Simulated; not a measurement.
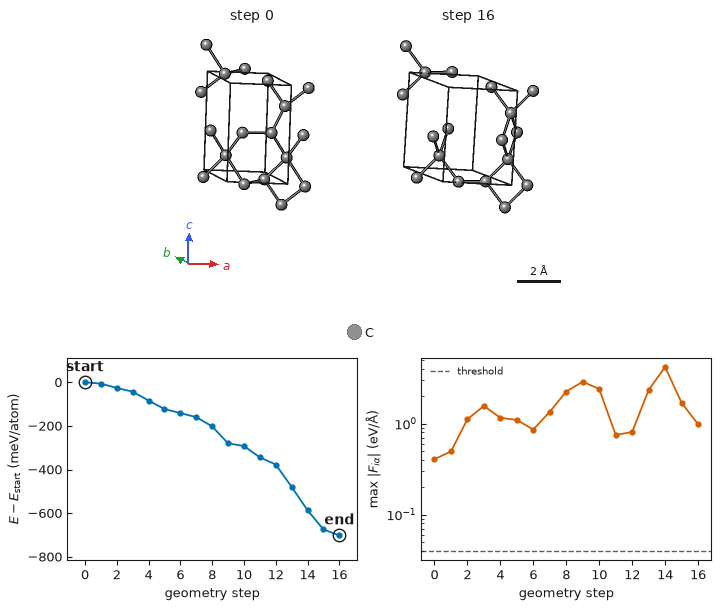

First and last geometry of a relaxation of crystalline C (a generated structure, set up in P1) (coarse preliminary run), with the history of the run. Style: ball-and-stick. Shown: the cell of the calculation, slightly off an axis.

Theory: DFT PBE, scalar-relativistic, plane waves, PAW. Set-up: plane-wave cutoff 420 eV; k-point mesh 6 × 6 × 4; occupations gaussian; smearing width 0.1 eV; no spin polarisation; cell and atoms relaxed; force threshold 0.04 eV/Å; at most 70 steps.

What do the curves and the structures tell?

The run was cut off at its time limit before the relaxation converged, so the last structure is only a point on the way. The atom that moves furthest relative to the cell is a C atom (0.87 Å along −b). The drawn cell changes as follows: a 2.976 → 3.244 Å (+9.0 %), b 3.461 → 3.525 Å (+1.8 %), c 4.825 → 4.550 Å (−5.7 %), α 96.4° → 90.6°, β 94.3° → 90.1°, γ 93.2° → 119.3°; the volume changes by −7.7 %. Near-neighbour distances that change, for instance: C–C 1.471 → 3.138 Å, C–C 2.766 → 1.343 Å, C–C 2.154 → 1.555 Å, C–C 1.411 → 1.513 Å. New bonds form, among them: C–C (2.77 → 1.34 Å). Bonds break, among them: C–C (1.47 → 3.14 Å). Bond angles that change, for instance: C–C–C 157.5° → 129.7°, C–C–C 119.8° → 94.1°, C–C–C 151.4° → 130.4°. The space group stays P1 (No. 1). Over 16 geometry steps the energy falls by 702 meV per atom. Largest force component: 0.41 eV/Å at the start, 0.98 eV/Å at the end. Pressure: 2.24 GPa at the start and −0.34 GPa at the end. The run took 2.4 min on 1 thread of Arm Neoverse V2, with other jobs on the host, peak memory 0.34 GiB.
